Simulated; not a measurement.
# NbSnP3: one candidate structure

Where does NbSnP3 go from the start given, BaTiO3 type (P4/mmm, No. 123)?

Program: an electronic-structure code. Level of theory: DFT PBE, scalar-relativistic, plane waves, PAW. These are calculated values, not measurements.

## (1) Starting point

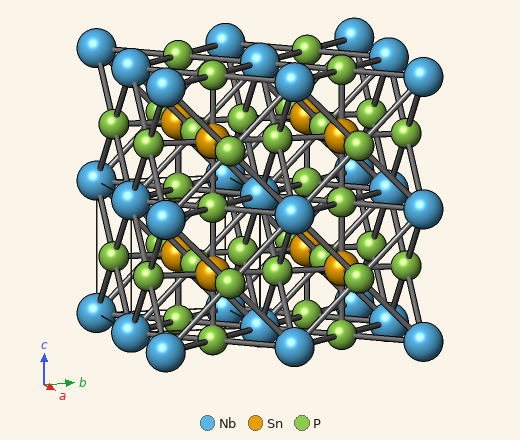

Start, viewed slightly off an axis; niobium blue, tin amber, phosphorus green. 2×2×2 cells are drawn. Atoms on the faces are drawn again on the opposite ones.

As a file:

```
CELL_PARAMETERS angstrom
4.30774 0.00000 0.00000
0.00000 4.30774 0.00000
0.00000 0.00000 4.32735
ATOMIC_POSITIONS crystal
Nb 0.00000 0.00000 0.00000
Sn 0.50000 0.50000 0.50000
P 0.50000 0.50000 0.00000
P 0.50000 0.00000 0.50000
P 0.00000 0.50000 0.50000
```

This is candidate A: BaTiO3 type (P4/mmm, No. 123).

## (2) Probe: one point at the start (candidate A)

Input file input.yaml:

```yaml
crystal:
  lattice:
    - [4.3077444326, 0.0, 0.0]
    - [0.0, 4.3077444326, 0.0]
    - [0.0, 0.0, 4.3273456498]
  atoms:
    - { symbol: Nb, position: [0.0, 0.0, 0.0] }
    - { symbol: Sn, position: [0.5, 0.5, 0.5] }
    - { symbol: P, position: [0.5, 0.5, 0.0] }
    - { symbol: P, position: [0.5, 0.0, 0.5] }
    - { symbol: P, position: [0.0, 0.5, 0.5] }
basis:
  ecutwfc: 420
kpoints:
  mp_grid: { grid: [4, 4, 4] }
hamiltonian:
  xc: pbe
scf:
  occupations: { method: gaussian, width: 0.1 }
  lower_state_search: "off"
output:
  forces: true
  stress: true
  eigenvalues: true
```

Launch:

```sh
$ dft run input.yaml --threads 1 --pin off --max-ram 2560MiB --backend cpu --events-out ev --progress --plain --runs-dir out
```

The log of the run, cut to the lines that bear on the results:

```text
Warning: RAYON_NUM_THREADS=1 ignored (pool sized by the plan → 1); use --threads N
[...]
Pseudopotentials: kind: paw
Pseudopotential: Nb, paw, valence charge 13, recommended cutoff 420 eV (normal), Nb.paw
Pseudopotential: Sn, paw, valence charge 14, recommended cutoff 420 eV (normal), Sn.paw
Pseudopotential: P, paw, valence charge 5, recommended cutoff 420 eV (normal), P.paw
Functional definition: PBE
[...]
Crystal: 5 atoms, lattice volume = 80.301 Å³
Basis set: ecut = 420 eV, 1559 PW (Γ), exchange–correlation on 60×60×60 points (8 copies of the dense FFT grid, shifted against one another)
Bands: 26, of which v1, the nominal top of the filled ones, is band 21 counted from 1 (20 counted from 0)
Symmetry: 16 space group operations
Space group: P4/mmm (ITA 123), of the structure as read, at distance tolerance 4.3e-5 Å
k-points: 18 of 64
[...]
SCF iter   1: F=—  HF=-12831.787301 eV  |F-HF|=—  |Δ(HF+E_count)|=         —  Δρ=7.09e-3  dr2=2.08e-2  ethr=1.77e-3  ⟨swp⟩=8.9  Hψ=5985  notcnv=0  defer=8
[...]
SCF iter   6: F=-12831.790595 eV  HF=-12831.790595 eV  |F-HF|=3.65e-8  |Δ(HF+E_count)|=   6.18e-8  Δρ=7.79e-6  dr2=5.89e-8  ethr=2.38e-10  ⟨swp⟩=11.6  Hψ=2888  notcnv=0
[...]
SCF converged after 6 iterations
Free energy (F): -12831.790595 eV
[...]
E sigma→0 (E₀):  -12831.788124 eV
Entropy (-TS):   -0.004942 eV (-0.988 meV/atom)
Fermi energy:    13.969043 eV
[...]
--- Forces (eV/Å), atoms counted from 1 ---
  atom   1  Nb    -0.00000000     0.00000000     0.00000000
  atom   2  Sn     0.00000000     0.00000000     0.00000000
  atom   3  P      0.00000000    -0.00000000     0.00000000
  atom   4  P     -0.00000000     0.00000000     0.00000000
  atom   5  P      0.00000000    -0.00000000     0.00000000
[...]
--- Stress (GPa, compression-positive) ---
       59.079187       0.000000       0.000000
        0.000000      59.079187       0.000000
        0.000000       0.000000      56.831472
  P = ⅓ Tr σ = 58.3299 GPa (583.299 kbar)
--- Band table (eV; the first three rows and the last of 18) ---
[...]
```

Wall time 2.8 s (1 thread of Arm Neoverse V2, shared host); peak memory 0.35 GiB.

The probe gives pressure 58.3 GPa, largest force 0.00 eV/Å, gap on this mesh none (metal). Stress or forces are large, so a loose relaxation on a coarse mesh comes first.

## (3) A loose first relaxation (candidate A)

Edit input.yaml of step 2 so:

```diff
@@ -24 +24,6 @@
   eigenvalues: true
+relax:
+  adjacent_minimum: "off"
+  f_tol: 0.04
+  max_steps: 70
+  cell: { stress_tol: 0.4 }
```

Launch:

```sh
$ dft run input.yaml --threads 1 --pin off --max-ram 2560MiB --backend cpu --events-out ev --progress --plain --runs-dir out
```

The log of the run:

```text
Warning: RAYON_NUM_THREADS=1 ignored (pool sized by the plan → 1); use --threads N
Engine: dft, aarch64-unknown-linux-gnu
Pseudopotentials: kind: paw
Pseudopotential: Nb, paw, valence charge 13, recommended cutoff 420 eV (normal), Nb.paw
Pseudopotential: Sn, paw, valence charge 14, recommended cutoff 420 eV (normal), Sn.paw
Pseudopotential: P, paw, valence charge 5, recommended cutoff 420 eV (normal), P.paw
Functional definition: PBE
  parameter kappa = 0.804
  parameter beta = 0.06672455060314922
  exchange = pbe_x(kappa = kappa, mu = beta*pi^2/3)
  correlation = pbe_c(beta = beta)
Crystal: 5 atoms, lattice volume = 80.301 Å³
Basis set: ecut = 420 eV, 1559 PW (Γ), exchange–correlation on 60×60×60 points (8 copies of the dense FFT grid, shifted against one another)
Bands: 26, of which v1, the nominal top of the filled ones, is band 21 counted from 1 (20 counted from 0)
Symmetry: 16 space group operations
Space group: P4/mmm (ITA 123), of the structure as read, at distance tolerance 4.3e-5 Å
k-points: 18 of 64
Non-local potential: Nb, projectors of the file, l = 0: 3, l = 1: 2, l = 2: 2, l = 3: 1
Non-local potential: Sn, projectors of the file, l = 0: 2, l = 1: 2, l = 2: 2, l = 3: 2
Non-local potential: P, projectors of the file, l = 0: 2, l = 1: 2, l = 2: 2
PAW form: soft (Blöchl's): semilocal exchange-correlation on the pseudo side does not see the compensation charge
PAW one-centre angular grid: Nb, 590 points (default); XC on 64 Gauss nodes
PAW one-centre angular grid: Sn, 590 points (default); XC on 64 Gauss nodes
PAW one-centre angular grid: P, 110 points (default); XC on 64 Gauss nodes
Initial density: superposition of atomic densities (neutral atoms: chi_scale 0, normalization atom), corrected by the library's trained network
Initial wavefunctions: pseudopotential atomic-orbital guess
Functional: x = pbe(κ = 0.804, μ = 0.2195149727645171), c = pbe(β = 0.06672455060314922)
SCF iter   1: F=—  HF=-12831.787301 eV  |F-HF|=—  |Δ(HF+E_count)|=         —  Δρ=7.09e-3  dr2=2.08e-2  ethr=1.77e-3  ⟨swp⟩=8.9  Hψ=5985  notcnv=0  defer=8
automatic band count: the SCF goes on with 31 bands, as 26 were too few: the levels above may hold too much charge
preconditioner: auto → Kerker (q_TF=auto, 2.449 Å⁻¹)  [metal: Δε(μ)=0.012 eV  Ē_g=14.022 eV  σ=0.100 eV  W_gap=0.07  n_scr=18 (ndim 8)  ℏωp=24.2 eV  f_vac=0.000  D(μ)=0.98/eV (n_scr^D=6)]
SCF iter   2: F=—  HF=-12831.789366 eV  |F-HF|=—  |Δ(HF+E_count)|=   2.06e-3  Δρ=4.28e-3  dr2=7.84e-3  ethr=4.95e-5  ⟨swp⟩=1.8  Hψ=768  notcnv=0  defer=16
SCF iter   3: F=—  HF=-12831.790430 eV  |F-HF|=—  |Δ(HF+E_count)|=   1.06e-3  Δρ=3.93e-4  dr2=1.33e-4  ethr=1.87e-5  ⟨swp⟩=1.4  Hψ=540  notcnv=0  defer=16
SCF iter   4: F=—  HF=-12831.790441 eV  |F-HF|=—  |Δ(HF+E_count)|=   1.08e-5  Δρ=1.47e-4  dr2=2.40e-5  ethr=3.18e-7  ⟨swp⟩=2.2  Hψ=835  notcnv=0  defer=16
SCF iter   5: F=—  HF=-12831.790595 eV  |F-HF|=—  |Δ(HF+E_count)|=   1.54e-4  Δρ=2.46e-5  dr2=4.07e-7  ethr=5.72e-8  ⟨swp⟩=2.1  Hψ=747  notcnv=0  defer=16
SCF iter   6: F=-12831.790595 eV  HF=-12831.790595 eV  |F-HF|=3.65e-8  |Δ(HF+E_count)|=   6.18e-8  Δρ=7.79e-6  dr2=5.89e-8  ethr=2.38e-10  ⟨swp⟩=11.6  Hψ=2888  notcnv=0
SCF 1 converged in 6 iterations: F = -12831.790595 eV  dr2 = 5.89e-8
relax step   1: F+E_penalty+E_count = -12831.79059500 eV  Δ(F+E_penalty+E_count) = +0.000e0 eV  max|allowed force component| = 1.412e-29 eV/Å  Δτ_max = 0.0000 Å  P = +58.330 GPa  Ω = 80.301 Å³  (6 SCF iters, dr2 threshold 1.00e-7 eV, accepted)
Crystal: 5 atoms, lattice volume = 92.464 Å³
Basis set: ecut = 420 eV, 1839 PW (Γ), exchange–correlation on 60×60×60 points (8 copies of the dense FFT grid, shifted against one another)
Bands: 31, of which v1, the nominal top of the filled ones, is band 21 counted from 1 (20 counted from 0)
Initial density: handed on by an earlier stage of this run
Initial wavefunctions: those handed on with the density
iter 1 solved again at ethr=1.73e-3 eV; its pass at ethr=3.10e-3 eV (dr2=7.26e-1 eV) is discarded
SCF iter   1: F=—  HF=-12834.919714 eV  |F-HF|=—  |Δ(HF+E_count)|=         —  Δρ=1.67e-2  dr2=7.26e-1  ethr=1.73e-3  ⟨swp⟩=1.2  Hψ=3640  notcnv=0
preconditioner: auto → Kerker (q_TF=auto, 2.392 Å⁻¹)  [metal: Δε(μ)=0.076 eV  Ē_g=13.237 eV  σ=0.100 eV  W_gap=0.37  n_scr=18 (ndim 8)  ℏωp=22.5 eV  f_vac=0.000  D(μ)=1.88/eV (n_scr^D=6)]
SCF iter   2: F=—  HF=-12834.874410 eV  |F-HF|=—  |Δ(HF+E_count)|=   4.53e-2  Δρ=9.76e-3  dr2=2.47e-1  ethr=1.73e-3  ⟨swp⟩=1.1  Hψ=559  notcnv=0
SCF iter   3: F=—  HF=-12834.851925 eV  |F-HF|=—  |Δ(HF+E_count)|=   2.25e-2  Δρ=1.11e-3  dr2=2.63e-3  ethr=5.87e-4  ⟨swp⟩=1.8  Hψ=586  notcnv=0
SCF iter   4: F=—  HF=-12834.852581 eV  |F-HF|=—  |Δ(HF+E_count)|=   6.57e-4  Δρ=2.91e-4  dr2=8.07e-5  ethr=6.25e-6  ⟨swp⟩=2.5  Hψ=815  notcnv=0
SCF iter   5: F=—  HF=-12834.852656 eV  |F-HF|=—  |Δ(HF+E_count)|=   7.42e-5  Δρ=8.69e-5  dr2=2.16e-5  ethr=1.92e-7  ⟨swp⟩=2.4  Hψ=834  notcnv=0
SCF iter   6: F=—  HF=-12834.852654 eV  |F-HF|=—  |Δ(HF+E_count)|=   1.74e-6  Δρ=2.78e-5  dr2=2.36e-6  ethr=5.15e-8  ⟨swp⟩=1.7  Hψ=595  notcnv=0
SCF iter   7: F=-12834.852654 eV  HF=-12834.852654 eV  |F-HF|=9.21e-8  |Δ(HF+E_count)|=   2.35e-7  Δρ=6.22e-6  dr2=1.02e-7  ethr=1.19e-9  ⟨swp⟩=9.5  Hψ=2557  notcnv=0
SCF 2 converged in 7 iterations: F = -12834.852654 eV  dr2 = 1.02e-7
relax step   2: F+E_penalty+E_count = -12834.85265354 eV  Δ(F+E_penalty+E_count) = -3.062e0 eV  max|allowed force component| = 1.538e-29 eV/Å  Δτ_max = 0.0000 Å  P = +25.902 GPa  Ω = 92.464 Å³  energy of the carried Pulay correction = -9.212e-3 eV  (7 SCF iters, dr2 threshold 5.00e-7 eV, accepted)
Crystal: 5 atoms, lattice volume = 105.137 Å³
Basis set: ecut = 420 eV, 2103 PW (Γ), exchange–correlation on 60×60×60 points (8 copies of the dense FFT grid, shifted against one another)
iter 1 solved again at ethr=2.27e-3 eV; its pass at ethr=3.10e-3 eV (dr2=9.52e-1 eV) is discarded
SCF iter   1: F=—  HF=-12836.164638 eV  |F-HF|=—  |Δ(HF+E_count)|=         —  Δρ=1.70e-2  dr2=9.53e-1  ethr=2.27e-3  ⟨swp⟩=1.1  Hψ=3607  notcnv=0
preconditioner: auto → Resta (q_TF=auto, 2.341 Å⁻¹)  ε∞=6.5  [insulator: Δε(μ)=0.133 eV  Ē_g=7.558 eV  σ=0.100 eV  W_gap=0.65  n_scr=26 (ndim 8)  ℏωp=17.7 eV  f_vac=0.000  D(μ)=3.58/eV (n_scr^D=26)  ε∞_Penn≈6.5]
SCF iter   2: F=—  HF=-12836.115546 eV  |F-HF|=—  |Δ(HF+E_count)|=   4.91e-2  Δρ=9.18e-3  dr2=2.70e-1  ethr=2.27e-3  ⟨swp⟩=1.0  Hψ=558  notcnv=0
preconditioner: auto → Kerker (q_TF=auto, 2.341 Å⁻¹)  [metal: Δε(μ)=0.104 eV  Ē_g=7.583 eV  σ=0.100 eV  W_gap=0.47  n_scr=26 (ndim 8)  ℏωp=17.7 eV  f_vac=0.000  D(μ)=2.88/eV (n_scr^D=18)]
SCF iter   3: F=—  HF=-12836.096925 eV  |F-HF|=—  |Δ(HF+E_count)|=   1.86e-2  Δρ=1.20e-3  dr2=3.07e-3  ethr=6.42e-4  ⟨swp⟩=1.1  Hψ=560  notcnv=0
SCF iter   4: F=—  HF=-12836.097584 eV  |F-HF|=—  |Δ(HF+E_count)|=   6.59e-4  Δρ=2.23e-4  dr2=5.95e-5  ethr=7.31e-6  ⟨swp⟩=2.3  Hψ=766  notcnv=0
SCF iter   5: F=—  HF=-12836.097636 eV  |F-HF|=—  |Δ(HF+E_count)|=   5.19e-5  Δρ=7.37e-5  dr2=1.08e-5  ethr=1.42e-7  ⟨swp⟩=2.2  Hψ=884  notcnv=0
SCF iter   6: F=—  HF=-12836.097636 eV  |F-HF|=—  |Δ(HF+E_count)|=   1.14e-7  Δρ=2.45e-5  dr2=1.13e-6  ethr=2.58e-8  ⟨swp⟩=2.6  Hψ=830  notcnv=0
SCF iter   7: F=-12836.097636 eV  HF=-12836.097636 eV  |F-HF|=1.13e-8  |Δ(HF+E_count)|=   7.64e-8  Δρ=4.78e-6  dr2=4.05e-8  ethr=1.19e-9  ⟨swp⟩=9.0  Hψ=2530  notcnv=0
SCF 3 converged in 7 iterations: F = -12836.097636 eV  dr2 = 4.05e-8
relax step   3: F+E_penalty+E_count = -12836.09763613 eV  Δ(F+E_penalty+E_count) = -1.245e0 eV  max|allowed force component| = 1.491e-29 eV/Å  Δτ_max = 0.0000 Å  P = +7.620 GPa  Ω = 105.137 Å³  energy of the carried Pulay correction = -1.754e-2 eV  (7 SCF iters, dr2 threshold 5.00e-7 eV, accepted)
[... 11 lines left out ...]
relax step   4: F+E_penalty+E_count = -12836.27565943 eV  Δ(F+E_penalty+E_count) = -1.780e-1 eV  max|allowed force component| = 1.041e-29 eV/Å  Δτ_max = 0.0000 Å  P = +1.817 GPa  Ω = 111.495 Å³  energy of the carried Pulay correction = -2.131e-2 eV  (6 SCF iters, dr2 threshold 5.00e-7 eV, accepted)
[... 12 lines left out ...]
relax step   5: F+E_penalty+E_count = -12836.28776446 eV  Δ(F+E_penalty+E_count) = -1.211e-2 eV  max|allowed force component| = 1.033e-29 eV/Å  Δτ_max = 0.0000 Å  P = -0.076 GPa  Ω = 114.035 Å³  energy of the carried Pulay correction = -2.275e-2 eV  (6 SCF iters, dr2 threshold 5.00e-7 eV, accepted)
[... 12 lines left out ...]
relax step   6: F+E_penalty+E_count = -12836.34779626 eV  Δ(F+E_penalty+E_count) = -6.003e-2 eV  max|allowed force component| = 8.677e-31 eV/Å  Δτ_max = 0.0000 Å  P = +0.500 GPa  Ω = 114.035 Å³  stress off target by 5.01e-1 GPa  SCF on the basis re-selected at this cell (its energy is not comparable with the rows above)  (6 SCF iters)
[... 12 lines left out ...]
relax step   7: F+E_penalty+E_count = -12836.34874913 eV  Δ(F+E_penalty+E_count) = -9.529e-4 eV  max|allowed force component| = 3.013e-29 eV/Å  Δτ_max = 0.0000 Å  P = +0.037 GPa  Ω = 114.747 Å³  energy of the carried Pulay correction = -2.335e-4 eV  (6 SCF iters, dr2 threshold 5.00e-7 eV, accepted)
iter 1 solved again at ethr=3.91e-7 eV; its pass at ethr=3.10e-3 eV (dr2=1.64e-4 eV) is discarded
SCF iter   1: F=—  HF=-12836.348926 eV  |F-HF|=—  |Δ(HF+E_count)|=         —  Δρ=5.69e-6  dr2=1.44e-8  ethr=3.91e-7  ⟨swp⟩=3.9  Hψ=4412  notcnv=0
eigensolver tolerance schedule: the retry pair's looser diagonalisation over-reported the residual by 11442.55 of it (diagonalisation noise at an unbounded share of the residual, at the tolerance the schedule requests for it); recorded, not acted on — ethr = c·dr2/N_el stays at c = 1.0e-1
preconditioner: auto → Resta (q_TF=auto, 2.308 Å⁻¹)  ε∞=6.6  [insulator: Δε(μ)=0.120 eV  Ē_g=7.193 eV  σ=0.100 eV  W_gap=0.58  n_scr=26 (ndim 8)  ℏωp=17.0 eV  f_vac=0.000  D(μ)=4.49/eV (n_scr^D=32)  ε∞_Penn≈6.6]
SCF iter   2: F=—  HF=-12836.348917 eV  |F-HF|=—  |Δ(HF+E_count)|=   8.78e-6  Δρ=3.02e-6  dr2=1.87e-9  ethr=3.42e-11  ⟨swp⟩=4.3  Hψ=1362  notcnv=0
iter 3 did not close the SCF: its close was put off for the readings that it lacked (scf_convergence_deferred on its scf_iter line)
SCF iter   3: F=-12836.348917 eV  HF=-12836.348917 eV  |F-HF|=2.62e-10  |Δ(HF+E_count)|=   5.92e-9  Δρ=6.66e-7  dr2=1.50e-10  ethr=4.45e-12  ⟨swp⟩=2.0  Hψ=956  notcnv=0
iter 4 did not close the SCF: its close was put off for the readings that it lacked (scf_convergence_deferred on its scf_iter line)
SCF iter   4: F=-12836.348917 eV  HF=-12836.348917 eV  |F-HF|=1.82e-12  |Δ(HF+E_count)|=  3.07e-10  Δρ=1.01e-7  dr2=7.43e-12  ethr=1.00e-12  ⟨swp⟩=2.2  Hψ=863  notcnv=0
iter 5 did not close the SCF: its close was put off for the readings that it lacked (scf_convergence_deferred on its scf_iter line)
SCF iter   5: F=-12836.348917 eV  HF=-12836.348917 eV  |F-HF|=3.64e-12  |Δ(HF+E_count)|=  5.46e-12  Δρ=2.84e-8  dr2=1.40e-12  ethr=1.00e-12  ⟨swp⟩=1.4  Hψ=568  notcnv=0
iter 6 did not close the SCF: its close was put off for the readings that it lacked (scf_convergence_deferred on its scf_iter line)
SCF iter   6: F=-12836.348917 eV  HF=-12836.348917 eV  |F-HF|=1.82e-12  |Δ(HF+E_count)|=    0.00e0  Δρ=9.24e-9  dr2=1.25e-13  ethr=1.00e-12  ⟨swp⟩=1.3  Hψ=565  notcnv=0
SCF iter   7: F=-12836.348917 eV  HF=-12836.348917 eV  |F-HF|=5.46e-12  |Δ(HF+E_count)|=  1.82e-12  Δρ=2.23e-9  dr2=8.61e-15  ethr=1.00e-12  ⟨swp⟩=4.4  Hψ=1919  notcnv=0
SCF 8 converged in 7 iterations: F = -12836.348917 eV  dr2 = 8.61e-15
relax step   8: F+E_penalty+E_count = -12836.34891688 eV  Δ(F+E_penalty+E_count) = -1.677e-4 eV  max|allowed force component| = 3.045e-29 eV/Å  Δτ_max = 0.0000 Å  P = +0.035 GPa  Ω = 114.747 Å³  stress off target by 3.81e-2 GPa  SCF on the basis re-selected at this cell (its energy is not comparable with the rows above)  (7 SCF iters)
basis re-selected at this cell: Δ(F+E_penalty+E_count) = -1.677e-4 eV, ΔP = -0.001 GPa vs the last step (what re-selecting the basis moved, of the pressure what is left beyond the Pulay correction that the steps carried, after the strain that the cell walked since its last selection, with what the two solves' SCF thresholds leave and, on support functions, any second-order correction that the steps lacked; it is no measure of the basis error at this ecutwfc). This SCF's stress stands 3.81e-2 GPa from its target on what of the cell is left free (relax.cell.stress_tol is 4.00e-1 GPa) and its largest allowed force component is 3.05e-29 eV/Å (relax.f_tol is 4.00e-2 eV/Å): within both
SCF converged after 7 iterations
Free energy (F): -12836.348917 eV
Harris-Foulkes:  -12836.348917 eV  (|F-HF|=5.46e-12)
Internal energy: -12836.326457 eV  (E = F + TS)
E sigma→0 (E₀):  -12836.337687 eV
Entropy (-TS):   -0.022460 eV (-4.492 meV/atom)
Fermi energy:    8.453209 eV
--- Per-component energies (eV) ---
  E_band       = -274.371605
  E_kinetic    = 778.001130
  E_local      = -2414.248050  (includes V_loc(G=0)·N_el)
  E_nonlocal   = 193.680894
  E_hartree    = 1069.055905
  E_xc         = -733.535529
  E_vxc        = -479.690718  (∫ρ·V_xc dr)
  E_paw        = -8921.333154  (= ΣΔE_a)
  E_vpaw       = -490.226685  (= ΣTr[D̂ρ^β])
  E_aug_tail   = 0.000018  (compensation charges beyond the density's cutoff)
  E_ewald      = -2807.947671
  E_smearing   = -0.022460  (= −TS)
  E_closure    = 0.000000  (closes the sum)
  Σ components = -12836.348917   (vs F -12836.348917, Δ=0.00e0)
--- Forces (eV/Å), atoms counted from 1 ---
  atom   1  Nb    -0.00000000    -0.00000000     0.00000000
  atom   2  Sn     0.00000000     0.00000000     0.00000000
  atom   3  P      0.00000000     0.00000000     0.00000000
  atom   4  P     -0.00000000     0.00000000     0.00000000
  atom   5  P      0.00000000    -0.00000000     0.00000000
  max |Σ_I F_I| component: 3.71e-29 eV/Å
--- Stress (GPa, compression-positive) ---
        0.034106       0.000000       0.000000
        0.000000       0.034106       0.000000
        0.000000       0.000000       0.038078
  P = ⅓ Tr σ = 0.0354 GPa (0.354 kbar)
--- Band table (eV; the first three rows and the last of 18) ---
  k-point 0: bands = ["-47.7510", "-23.7035", "-23.7034", "-23.7034", "-13.1852", "-13.1852", "-12.9652", "-12.9652", "-12.9652", "-4.6914", "-0.1406", "-0.1405", "3.0648", "3.0649", "3.0649", "5.5537", "8.1449", "8.1449", "8.1449", "8.2641", "8.2642", "8.2836", "8.2836", "8.2836", "8.3593", "8.3594", "8.3594", "10.8014", "14.0571", "14.0571", "14.0571"]
  k-point 1: bands = ["-47.7510", "-23.7045", "-23.7034", "-23.7034", "-13.1851", "-13.1736", "-12.9662", "-12.9662", "-12.9651", "-4.4212", "-1.1581", "-0.0891", "3.1939", "3.1939", "3.4376", "6.6896", "6.8669", "7.2958", "7.2958", "7.5896", "7.8645", "7.8645", "8.3278", "8.5452", "9.4675", "9.4675", "9.5867", "12.3055", "13.8964", "14.3042", "14.8400"]
  k-point 2: bands = ["-47.7510", "-23.7055", "-23.7033", "-23.7033", "-13.1849", "-13.1619", "-12.9671", "-12.9671", "-12.9651", "-4.0004", "-2.1144", "-0.0352", "3.3395", "3.3395", "3.8749", "5.9578", "6.3263", "6.9529", "6.9529", "7.4366", "7.4366", "8.3737", "8.6129", "10.1458", "10.2244", "10.2244", "10.8423", "11.2382", "13.3015", "13.7334", "14.7388"]
  k-point 17: bands = ["-47.7509", "-23.7050", "-23.7050", "-23.7050", "-13.1495", "-13.1494", "-12.9691", "-12.9691", "-12.9691", "-1.8565", "-1.8563", "-1.8563", "-1.5129", "4.8888", "4.8888", "4.8889", "8.6607", "8.6607", "8.6607", "8.6615", "8.7904", "8.7904", "8.8980", "8.8981", "9.9808", "9.9809", "9.9809", "11.8553", "11.8553", "11.8558", "16.2403"]
--- Relaxed structure (6 steps of the walk, 6 accepted, 2 SCFs on fresh bases) ---
  F+E_penalty+E_count = -12836.34891688 eV   max|allowed force component| = 3.045e-29 eV/Å   (the final SCF, on the basis selected at the relaxed cell)
  cell:  # Å, volume = 114.7472 Å³
    - [4.859415749121467, -1.538414107661877e-33, 0.0]
    - [-1.538414107661877e-33, 4.859415749121467, 0.0]
    - [0.0, 0.0, 4.859302644953198]
  atoms:
    - { symbol: Nb, position: [-4.235086971896027e-37, 3.2963821276097947e-37, 0.0] }
    - { symbol: Sn, position: [0.5, 0.5, 0.5] }
    - { symbol: P, position: [0.5, 0.5, 0.0] }
    - { symbol: P, position: [0.5, 2.6414717711311683e-37, 0.5] }
    - { symbol: P, position: [3.047516192147857e-36, 0.5, 0.5] }
```

Run time: 25 s. Hardware: 1 thread of Arm Neoverse V2, shared host; peak memory 0.41 GiB.

Step by step:

```csv
step,energy from step 1 (eV/cell),largest force component (eV/Å),pressure (GPa),volume (Å³)
1,0.0000,0.0000,58.33,80.30
2,-3.0621,0.0000,25.90,92.46
3,-4.3070,0.0000,7.62,105.14
4,-4.4851,0.0000,1.82,111.49
5,-4.4972,0.0000,-0.08,114.04
6,-4.5572,0.0000,0.50,114.04
7,-4.5582,0.0000,0.04,114.75
8,-4.5583,0.0000,0.04,114.75
```

Step 1 is the start. Steps 6, 8 each repeat the geometry before them on a plane-wave basis chosen anew, so the energy can jump there without any move.

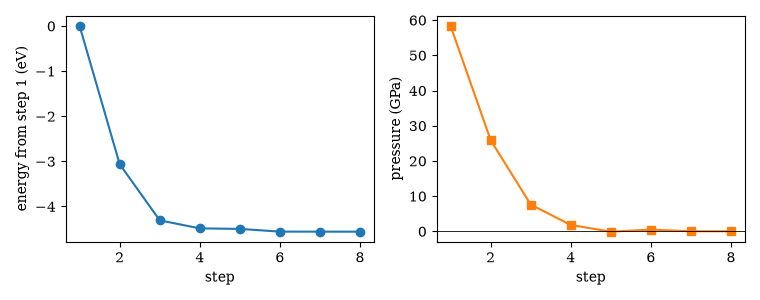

Energy and pressure along the relaxation.

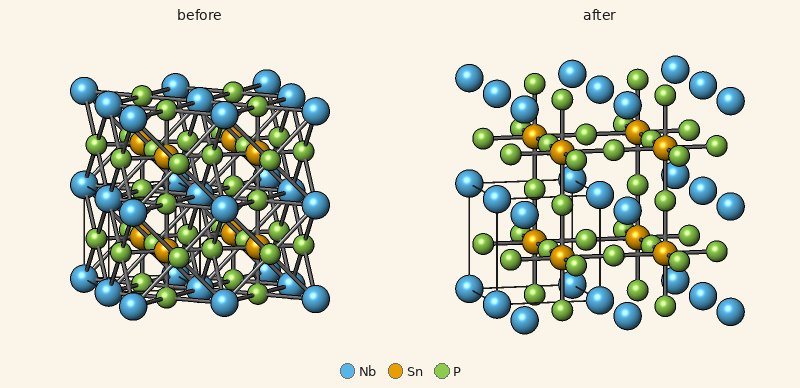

The structure before (left) and after (right) the relaxation, drawn at the same scale.

|  | before | after | change |
| --- | --- | --- | --- |
| a (Å) | 4.308 | 4.859 | +12.8 % |
| b (Å) | 4.308 | 4.859 | +12.8 % |
| c (Å) | 4.327 | 4.859 | +12.3 % |
| volume (Å³/atom) | 16.06 | 22.95 | +42.9 % |
| shortest distance (Å) | 2.154 | 2.430 | +12.8 % |
| space group (0.01 Å) | P4/mmm | Pm-3m | changed |

(Part 1 of 2 ends here.)
